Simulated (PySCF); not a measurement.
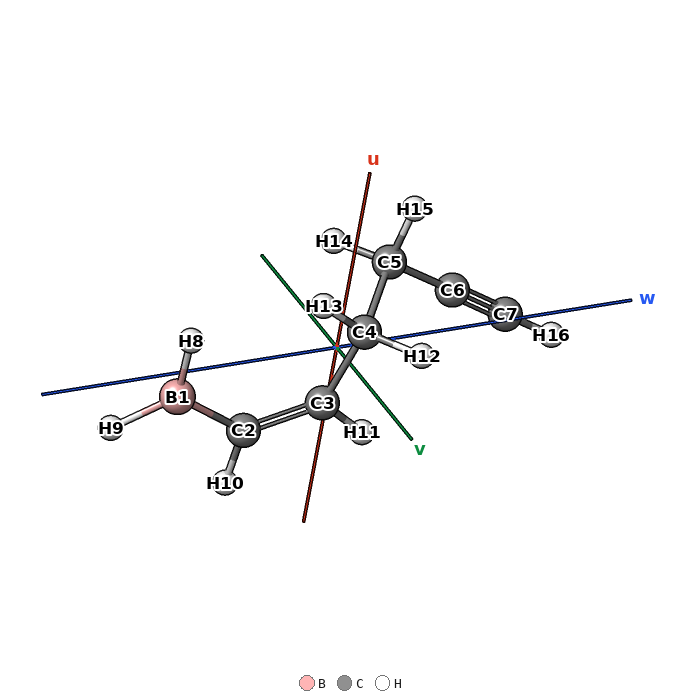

The lines u, v and w are the principal axes of the static dipole polarisability. The geometry was computed by an optimisation with GFN2-xTB. No frequency run is at hand to confirm it as a minimum. Level of theory: CAM-B3LYP/def2-SVPD (PySCF 2.14.0).

Along which axis is the molecule most polarisable, and along which least?

Answer. Most along w (close to the long direction B1···C7), least along v.

Give the three principal values.

Answer. u 76.3, v 61.2, w 120.2 bohr³; mean 85.9, anisotropy 53.0 bohr³.

The geometry is semi-empirical. Around B such bond lengths and angles can be off by a tenth of an ångström or more and by several degrees, and values that hang on the shape move with them.

Run time: the TDDFT CAM-B3LYP/def2-SVPD run behind this (16 atoms in its input) needed 40 s of wall time on one thread of Arm Neoverse V2, with a peak memory of 0.96 GiB. The host was shared with other jobs.
